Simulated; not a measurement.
**Run report: HfH2ClOF3, nudged elastic band**

HfH2ClOF3, computed with RKS r2SCANh-D4/def2-SVP.

It belongs to a series of runs on one base structure; here: band between the two ends. Figures and captions count atoms from 1; the log counts them from 0 in places.

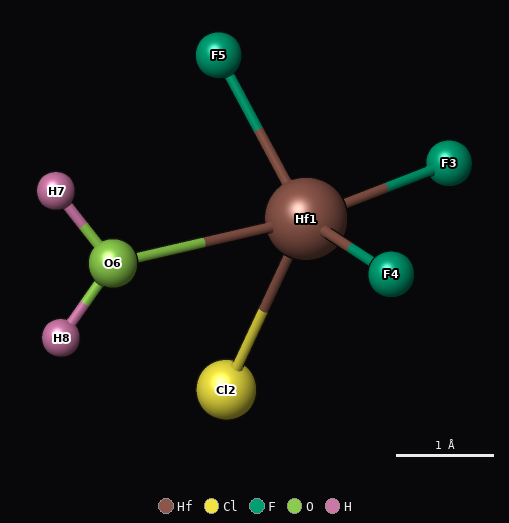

*The input geometry (ball-and-stick view, seen at a tilt; atoms are numbered from 1 in the order of the input). Sticks mark near contacts.*

Bond lengths as drawn: Cl–Hf 2.39 Å, F–Hf 1.90 to 1.92 Å, Hf–O 2.34 Å and H–O 0.97 Å.

Input file
```yaml
crystal:
  periodic: [false, false, false]
  atoms:
    - { symbol: Hf, position_ang: [-0.026615, 0.05377, 0.103882] }
    - { symbol: Cl, position_ang: [0.382626, 0.084724, 2.461294] }
    - { symbol: F, position_ang: [1.760526, -0.107168, -0.533798] }
    - { symbol: F, position_ang: [-0.532795, 1.73316, -0.642025] }
    - { symbol: F, position_ang: [-0.770906, -1.483535, -0.78383] }
    - { symbol: O, position_ang: [-2.228337, -0.097353, 0.873451] }
    - { symbol: H, position_ang: [-2.750148, -0.835625, 0.532256] }
    - { symbol: H, position_ang: [-2.448351, 0.022328, 1.80607] }
basis:
  gaussian: { orbitals: def2-SVP }
hamiltonian:
  xc: r2scanh
  dispersion: d4
neb:
  order_check: false
  images: 7
  f_tol: 0.05
  max_iterations: 31
  final_atoms:
    - { symbol: Hf, position_ang: [-0.12977193, 0.20676902, 0.04584194] }
    - { symbol: Cl, position_ang: [0.06467027, 0.92305385, 2.35632665] }
    - { symbol: F, position_ang: [1.49559795, -0.75847675, -0.15197635] }
    - { symbol: F, position_ang: [0.0275088, 1.88446726, -0.83243517] }
    - { symbol: F, position_ang: [-1.20937762, -0.72503994, -1.26545298] }
    - { symbol: O, position_ang: [-1.98596503, -0.59653939, 1.06930088] }
    - { symbol: H, position_ang: [-2.6686093, -1.08825848, 0.59389689] }
    - { symbol: H, position_ang: [-2.20805314, -0.47567458, 2.00179814] }
  initial_path:
    images:
      - { positions_ang: [[-0.026615, 0.05377, 0.103882], [0.382626, 0.084724, 2.461294], [1.760526, -0.107168, -0.533798], [-0.532795, 1.73316, -0.642025], [-0.770906, -1.483535, -0.78383], [-2.228337, -0.097353, 0.873451], [-2.750148, -0.835625, 0.532256], [-2.448351, 0.022328, 1.80607]] }
      - { positions_ang: [[-0.01858938, 0.03948386, 0.08018176], [0.28010176, 0.06686543, 2.56568135], [1.79040326, -0.08251698, -0.55752719], [-0.62914472, 1.70215739, -0.64908012], [-0.80837077, -1.51820003, -0.75075027], [-2.23426408, -0.07236368, 0.83770851], [-2.76037311, -0.78422008, 0.43832122], [-2.23376296, 0.01909508, 1.85276473]] }
      - { positions_ang: [[-0.01056376, 0.02519772, 0.05648152], [0.17757752, 0.04900687, 2.6700687], [1.82028051, -0.05786595, -0.58125638], [-0.72549443, 1.67115478, -0.65613524], [-0.84583554, -1.55286505, -0.71767053], [-2.24019116, -0.04737437, 0.80196602], [-2.77059822, -0.73281515, 0.34438645], [-2.01917492, 0.01586216, 1.89945946]] }
      - { positions_ang: [[-0.00253814, 0.01091159, 0.03278128], [0.07505328, 0.0311483, 2.77445605], [1.85015777, -0.03321493, -0.60498557], [-0.82184415, 1.64015217, -0.66319036], [-0.88330031, -1.58753008, -0.6845908], [-2.24611824, -0.02238505, 0.76622353], [-2.78082332, -0.68141023, 0.25045167], [-1.80458688, 0.01262924, 1.94615419]] }
      - { positions_ang: [[0.00548748, -0.00337455, 0.00908103], [-0.02747096, 0.01328973, 2.8788434], [1.88003503, -0.00856391, -0.62871476], [-0.91819386, 1.60914956, -0.67024548], [-0.92076508, -1.62219511, -0.65151107], [-2.25204533, 0.00260427, 0.73048104], [-2.79104843, -0.6300053, 0.15651689], [-1.58999885, 0.00939631, 1.99284893]] }
      - { positions_ang: [[-0.02832737, 0.04916134, 0.01827126], [-0.00443565, 0.24073076, 2.74821421], [1.78392576, -0.19604212, -0.50953015], [-0.6817682, 1.67797898, -0.7107929], [-0.99291822, -1.39790632, -0.80499655], [-2.18552525, -0.14718165, 0.815186], [-2.76043865, -0.7445686, 0.26586189], [-1.74451242, -0.11187141, 1.99508623]] }
      - { positions_ang: [[-0.06214222, 0.10169724, 0.02746149], [0.01859965, 0.46817179, 2.61758503], [1.68781649, -0.38352033, -0.39034555], [-0.44534253, 1.74680841, -0.75134032], [-1.06507135, -1.17361752, -0.95848203], [-2.11900518, -0.29696756, 0.89989096], [-2.72982886, -0.85913189, 0.37520689], [-1.89902599, -0.23313913, 1.99732353]] }
      - { positions_ang: [[-0.09595708, 0.15423313, 0.03665172], [0.04163496, 0.69561282, 2.48695584], [1.59170722, -0.57099854, -0.27116095], [-0.20891687, 1.81563783, -0.79188775], [-1.13722448, -0.94932873, -1.1119675], [-2.0524851, -0.44675347, 0.98459592], [-2.69921908, -0.97369518, 0.48455189], [-2.05353956, -0.35440686, 1.99956084]] }
      - { positions_ang: [[-0.12977193, 0.20676902, 0.04584194], [0.06467027, 0.92305385, 2.35632665], [1.49559795, -0.75847675, -0.15197635], [0.0275088, 1.88446726, -0.83243517], [-1.20937762, -0.72503994, -1.26545298], [-1.98596503, -0.59653939, 1.06930088], [-2.6686093, -1.08825848, 0.59389689], [-2.20805314, -0.47567458, 2.00179814]] }
```

Run as:
```bash
dft run input.yaml --threads 4 --pin off --max-ram 5120MiB --backend cpu --events-out ev --progress --plain --runs-dir out
```

The program's output
```
Engine: dft, x86_64-unknown-linux-gnu
Functional definition: r2SCANh
  parameter a = 0.1
  parameter k0 = 0.174
  parameter k1 = 0.065
  parameter a1 = 4.9479
  exchange = (1 - a)*r2scan_x(k0 = k0, k1 = k1, a1 = a1) + a*exact_x
  correlation = r2scan_c
1175 factors; integrals over basis functions are off by at most 3.9e-4 eV
mean field evaluation 1: about -24043.9754 eV, gradient 7.1e1 eV
mean field evaluation 2: about -24012.5576 eV, gradient 1.6e2 eV
mean field evaluation 4: about -24052.0916 eV, gradient 7.2e0 eV
mean field evaluation 8: about -24052.2022 eV, gradient 6.0e-1 eV
mean field evaluation 16: about -24052.2028 eV, gradient 5.6e-5 eV
mean field -24052.20284663 eV, -883.9021514451 hartree, gradient 5.5e-5 eV, S^2 0.000000; 0 other end points of the search recorded, 0 dependent functions left out
the calculation of the forces begins
reference -24052.20287314 eV, -883.9021524193 hartree; 33, 33 occupied and 83, 83 virtual orbitals, 1175 factors
1175 factors; integrals over basis functions are off by at most 3.5e-4 eV
mean field evaluation 32: about -24052.0954 eV, gradient 3.8e-4 eV
mean field -24052.09539436 eV, -883.8982026469 hartree, gradient 7.6e-5 eV, S^2 0.000000; 0 other end points of the search recorded, 0 dependent functions left out
[... from here on the field's lines of each further geometry are left out, up to the last ...]
NEB iter   1: max|band force component| = 3.635e0 eV/Å  barrier→ = 3.4686 eV  barrier← = 3.3611 eV  Δτ_max = 0.2000 Å  (250 SCF iters)
NEB iter   2: max|band force component| = 2.558e0 eV/Å  barrier→ = 1.6787 eV  barrier← = 1.5712 eV  Δτ_max = 0.2000 Å  (238 SCF iters)
NEB iter   3: max|band force component| = 3.276e0 eV/Å  barrier→ = 0.9249 eV  barrier← = 0.8174 eV  Δτ_max = 0.0993 Å  (224 SCF iters)
NEB iter   4: max|band force component| = 1.280e0 eV/Å  barrier→ = 0.5483 eV  barrier← = 0.4408 eV  Δτ_max = 0.1956 Å  (219 SCF iters)
NEB iter   5: max|band force component| = 1.620e0 eV/Å  barrier→ = 0.2636 eV  barrier← = 0.1561 eV  Δτ_max = 0.1005 Å  (215 SCF iters)
NEB iter   6: max|band force component| = 7.016e-1 eV/Å  barrier→ = 0.1508 eV  barrier← = 0.0433 eV  Δτ_max = 0.1977 Å  (204 SCF iters)
NEB iter   7: max|band force component| = 9.291e-1 eV/Å  barrier→ = 0.1075 eV  barrier← = 0.0000 eV  Δτ_max = 0.1007 Å  (213 SCF iters)
NEB iter   8: max|band force component| = 3.102e-1 eV/Å  barrier→ = 0.1046 eV  barrier← = -0.0029 eV  CI = image 7  Δτ_max = 0.1464 Å  (211 SCF iters)
NEB iter   9: max|band force component| = 4.469e-1 eV/Å  barrier→ = 0.1071 eV  barrier← = -0.0004 eV  CI = image 7  Δτ_max = 0.0428 Å  (202 SCF iters)
NEB iter  10: max|band force component| = 1.683e-1 eV/Å  barrier→ = 0.1074 eV  barrier← = -0.0001 eV  CI = image 7  Δτ_max = 0.0416 Å  (207 SCF iters)
NEB iter  11: max|band force component| = 1.053e-1 eV/Å  barrier→ = 0.1075 eV  barrier← = -0.0000 eV  CI = image 7  Δτ_max = 0.0139 Å  (202 SCF iters)
NEB iter  12: max|band force component| = 5.548e-2 eV/Å  barrier→ = 0.1074 eV  barrier← = -0.0001 eV  CI = image 7  Δτ_max = 0.0081 Å  (213 SCF iters)
the calculation of the forces begins
reference -24052.09943795 eV, -883.8983512463 hartree; 33, 33 occupied and 83, 83 virtual orbitals, 1175 factors
1175 factors; integrals over basis functions are off by at most 3.5e-4 eV
mean field -24052.09542706 eV, -883.8982038486 hartree, gradient 7.2e-6 eV, S^2 0.000000; 1 other end points of the search recorded, 0 dependent functions left out
the calculation of the forces begins
reference -24052.09545290 eV, -883.8982047981 hartree; 33, 33 occupied and 83, 83 virtual orbitals, 1175 factors
NEB iter  13: max|band force component| = 2.630e-2 eV/Å  barrier→ = 0.1075 eV  barrier← = -0.0000 eV  CI = image 7  Δτ_max = 0.0000 Å  (392 SCF iters)
```

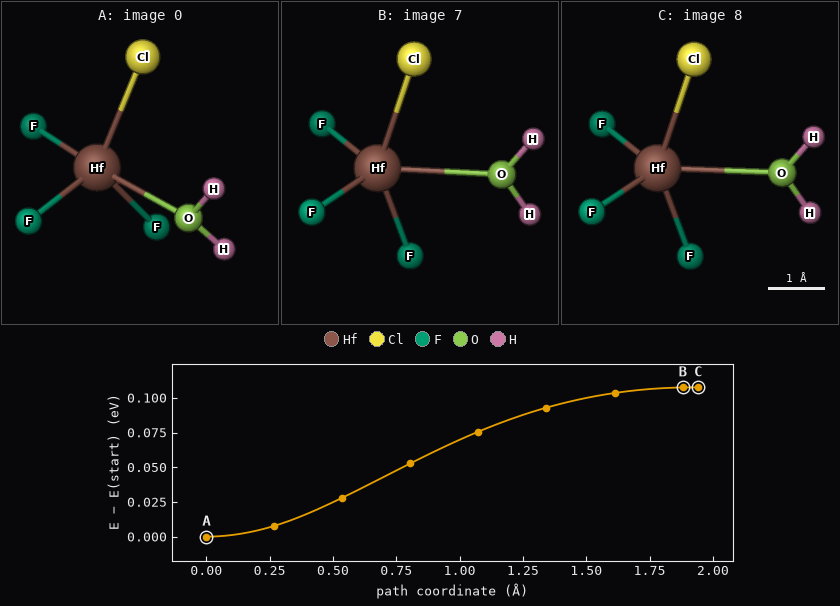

*Images of the last band (counted from 0; ball-and-stick, seen at a tilt) above the energy along the path; the line is a cubic interpolation that uses the forces.*

No image lies above both ends; the end is 0.107 eV above the start. The path is 1.94 Å long. The band converged in 13 iterations.

```
Total energy: -24052.13881505 eV, -883.8997983278 hartree
Atom 0 at    -0.131182     0.208752     0.045736 Å, force     0.001077     0.001047     0.001197 eV/Å
Atom 1 at     0.079778     0.901522     2.361616 Å, force     0.001312    -0.000824     0.003589 eV/Å
Atom 2 at     1.510498    -0.722800    -0.173810 Å, force     0.003882    -0.000704    -0.000550 eV/Å
Atom 3 at    -0.020597     1.892845    -0.827467 Å, force    -0.000439     0.001356    -0.000644 eV/Å
Atom 4 at    -1.197020    -0.749146    -1.258478 Å, force    -0.005152    -0.002412    -0.000968 eV/Å
Atom 5 at    -1.987552    -0.589539     1.068170 Å, force    -0.017295     0.001474     0.025880 eV/Å
Atom 6 at    -2.664774    -1.093454     0.597711 Å, force     0.005467    -0.004323    -0.010008 eV/Å
Atom 7 at    -2.203151    -0.477880     2.003821 Å, force     0.011148     0.004385    -0.018496 eV/Å
Dipole moment:    -1.039112    -0.491883     0.387435 e Å
this run last wrote the band of iteration 13 to [file]
```

The last band as extended XYZ (Å, eV, eV/Å)
```
8
Properties=species:S:1:pos:R:3:forces:R:3 image=0 energy=-24052.24625
Hf   -0.0266    0.0538    0.1039   -0.0018  -0.0089  -0.0020
Cl    0.3826    0.0847    2.4613   -0.0021   0.0005  -0.0008
F     1.7605   -0.1072   -0.5338   -0.0009   0.0013  -0.0009
F    -0.5328    1.7332   -0.6420   -0.0001   0.0015   0.0004
F    -0.7709   -1.4835   -0.7838    0.0040   0.0026   0.0001
O    -2.2283   -0.0974    0.8735   -0.0017  -0.0034   0.0019
H    -2.7501   -0.8356    0.5323    0.0060   0.0101   0.0091
H    -2.4484    0.0223    1.8061   -0.0034  -0.0037  -0.0079
8
Properties=species:S:1:pos:R:3:forces:R:3 image=1 energy=-24052.23845
Hf   -0.0457    0.0772    0.0888    0.0034  -0.0057  -0.0008
Cl    0.3302    0.2078    2.4558    0.0077  -0.0258   0.0030
F     1.7539   -0.1971   -0.4694    0.0043   0.0218  -0.0126
F    -0.4836    1.7539   -0.6999   -0.0145  -0.0086   0.0069
F    -0.8232   -1.4100   -0.8572    0.0140  -0.0186   0.0187
O    -2.2165   -0.1301    0.9060   -0.0057   0.0105  -0.0070
H    -2.7496   -0.8461    0.5359   -0.0025   0.0105  -0.0027
H    -2.3796   -0.0853    1.8572   -0.0068   0.0159  -0.0055
8
Properties=species:S:1:pos:R:3:forces:R:3 image=2 energy=-24052.21818
Hf   -0.0646    0.1021    0.0757    0.0003  -0.0055   0.0020
Cl    0.2948    0.3537    2.4422    0.0126  -0.0397   0.0054
F     1.7324   -0.2941   -0.4110    0.0130   0.0317  -0.0195
F    -0.4256    1.7782   -0.7488   -0.0239  -0.0122   0.0102
F    -0.8801   -1.3291   -0.9289    0.0203  -0.0324   0.0263
O    -2.1942   -0.1903    0.9382   -0.0095   0.0221  -0.0080
H    -2.7307   -0.8985    0.5580   -0.0048   0.0145  -0.0049
H    -2.3461   -0.1517    1.8918   -0.0080   0.0217  -0.0115
8
Properties=species:S:1:pos:R:3:forces:R:3 image=3 energy=-24052.19344
Hf   -0.0853    0.1304    0.0614   -0.0074  -0.0054   0.0039
Cl    0.2614    0.5036    2.4200    0.0149  -0.0405   0.0055
F     1.7011   -0.3703   -0.3610    0.0208   0.0298  -0.0208
F    -0.3788    1.8024   -0.7950   -0.0263  -0.0112   0.0106
F    -0.9339   -1.2440   -0.9990    0.0222  -0.0333   0.0263
O    -2.1607   -0.2674    0.9752   -0.0090   0.0238  -0.0169
H    -2.7070   -0.9637    0.5869   -0.0049   0.0157  -0.0035
H    -2.3109   -0.2206    1.9287   -0.0103   0.0211  -0.0051
8
Properties=species:S:1:pos:R:3:forces:R:3 image=4 energy=-24052.17059
Hf   -0.1071    0.1628    0.0480    0.0009  -0.0084   0.0087
Cl    0.2243    0.6407    2.3962    0.0128  -0.0345   0.0003
F     1.6644   -0.4240   -0.3213    0.0113   0.0263  -0.0144
F    -0.3423    1.8341   -0.8254   -0.0232  -0.0043   0.0074
F    -0.9879   -1.1437   -1.0740    0.0159  -0.0301   0.0212
O    -2.1153   -0.3604    1.0135   -0.0247  -0.0002  -0.0213
H    -2.6811   -1.0355    0.6146    0.0121   0.0285  -0.0011
H    -2.2691   -0.3036    1.9658   -0.0052   0.0226  -0.0008
8
Properties=species:S:1:pos:R:3:forces:R:3 image=5 energy=-24052.15331
Hf   -0.1114    0.1707    0.0493    0.0006  -0.0024   0.0126
Cl    0.1817    0.7175    2.3922    0.0101  -0.0231  -0.0035
F     1.6188   -0.5582   -0.2540    0.0085   0.0174  -0.0108
F    -0.2141    1.8552   -0.8237   -0.0145  -0.0035   0.0046
F    -1.0612   -1.0145   -1.1514    0.0123  -0.0229   0.0101
O    -2.0793   -0.4193    1.0282   -0.0325   0.0023   0.0105
H    -2.6888   -1.0367    0.6022    0.0071   0.0117  -0.0167
H    -2.2597   -0.3443    1.9747    0.0083   0.0205  -0.0068
8
Properties=species:S:1:pos:R:3:forces:R:3 image=6 energy=-24052.14278
Hf   -0.1230    0.1932    0.0485    0.0051  -0.0007  -0.0088
Cl    0.1387    0.8015    2.3815    0.0054  -0.0105   0.0060
F     1.5655   -0.6386   -0.2187    0.0025   0.0086  -0.0040
F    -0.1247    1.8856   -0.8152   -0.0085  -0.0036   0.0039
F    -1.1327   -0.8743   -1.2146    0.0083  -0.0107   0.0049
O    -2.0326   -0.5069    1.0499   -0.0089   0.0064  -0.0105
H    -2.6735   -1.0690    0.5947   -0.0015   0.0016  -0.0059
H    -2.2316   -0.4211    1.9912   -0.0023   0.0088   0.0144
8
Properties=species:S:1:pos:R:3:forces:R:3 image=7 energy=-24052.13879
Hf   -0.1312    0.2088    0.0457    0.0011   0.0010   0.0012
Cl    0.0798    0.9015    2.3616    0.0013  -0.0008   0.0036
F     1.5105   -0.7228   -0.1738    0.0039  -0.0007  -0.0006
F    -0.0206    1.8928   -0.8275   -0.0004   0.0014  -0.0006
F    -1.1970   -0.7491   -1.2585   -0.0052  -0.0024  -0.0010
O    -1.9876   -0.5895    1.0682   -0.0173   0.0015   0.0259
H    -2.6648   -1.0935    0.5977    0.0055  -0.0043  -0.0100
H    -2.2032   -0.4779    2.0038    0.0111   0.0044  -0.0185
8
Properties=species:S:1:pos:R:3:forces:R:3 image=8 energy=-24052.13875
Hf   -0.1298    0.2068    0.0458    0.0197  -0.0091   0.0299
Cl    0.0647    0.9231    2.3563   -0.0010   0.0001  -0.0019
F     1.4956   -0.7585   -0.1520   -0.0141   0.0057   0.0002
F     0.0275    1.8845   -0.8324   -0.0038   0.0013  -0.0074
F    -1.2094   -0.7250   -1.2655   -0.0118   0.0000  -0.0070
O    -1.9860   -0.5965    1.0693    0.0052   0.0036  -0.0118
H    -2.6686   -1.0883    0.5939    0.0009  -0.0055  -0.0051
H    -2.2081   -0.4757    2.0018    0.0049   0.0039   0.0031
```

Results in brief

```csv
quantity,value
outcome,converged
"highest image above the start",0.107 eV
"highest image above the end",0.000 eV
hardware,"4 threads of Intel Xeon @ 2.50GHz (Skylake/Cascade Lake), 32 GiB of memory available, shared host"
wall time,9.3 min (CPU time 34 min)
peak memory,0.37 GiB
```

Remarks

Whether the highest image is a saddle point, and of what order, was not checked.
